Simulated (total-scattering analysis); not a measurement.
# Isotope substitution in liquid Ni₀.₅₆Cu₀.₄₄

Liquid Ni₀.₅₆Cu₀.₄₄ at 1940 K, in a periodic box of 500 atoms; classical molecular dynamics, EAM Cu-Ni potential (Onat and Durukanoglu, J. Phys.: Condens. Matter 26, 035404 (2014)). The density is 7.52 g/cm³. All curves are averages over 5.2 ps. F(Q) was worked out twice from the same atoms, with all Ni as ⁵⁸Ni and as ⁶²Ni.

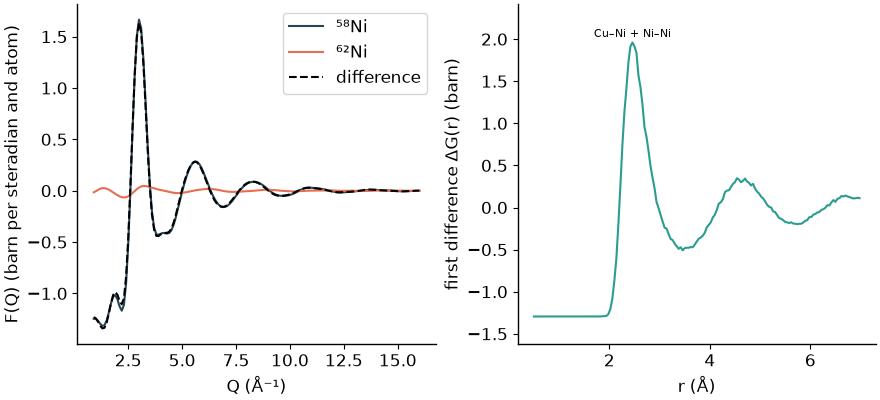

⁵⁸Ni scatters neutrons with a length of 14.40 fm, ⁶²Ni with −8.70 fm. All other atoms scatter as before, so in the difference of the two F(Q) every pair without Ni cancels. What is left weighs Cu–Ni with 68 % and Ni–Ni with 32 %. The right panel shows the same difference by distance, taken straight from the pair functions: a peak at 2.46 Å for Cu–Ni and Ni–Ni. The negative length of ⁶²Ni turns the waves of its pairs with other elements upside down, where they cancel part of the others: its F(Q) varies much less.

Unless a measurement is named, the values are calculated.

Measured cost: 21 s on 1 thread of AMD EPYC 9R45 (Zen 5), shared host (LAMMPS, dynamics of 29500 steps in all, Cu109Ni141, 500 atoms).
